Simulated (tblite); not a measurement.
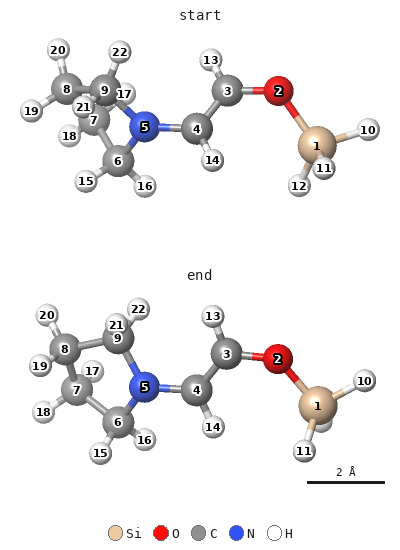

The structure of C₆H₁₃NOSi before (top) and after (bottom) a relaxation, at one scale.

A ball-and-stick model, seen at a tilt.

Level of theory: tblite 0.8.0, GFN2-xTB geometry optimisation, gas phase. 

Summarise the run.

The largest moves after the best rigid fit, 1.43 Å, are those of H13 and H21. By element the largest moves are H 1.43 Å, C 0.64 Å, O 0.43 Å, Si 0.17 Å, N 0.13 Å. Near-neighbour distances that change, for instance: Si1–O2 1.743 → 1.616 Å, C4–N5 1.424 → 1.374 Å, C7–H17 1.115 → 1.091 Å, O2–C3 1.382 → 1.362 Å. Bond angles that change, for instance: O2–C3–H13 122.7° → 112.0°, Si1–O2–C3 123.8° → 133.6°, C3–C4–N5 117.6° → 126.1°. Among other motions, torsion angles change about O2–C3 by about 40°, Si1–O2 by about 40°. After 188 geometry steps the energy has fallen by 29.6 kcal/mol. The run took 1.4 s on 1 thread of Arm Neoverse V2, on a shared host.
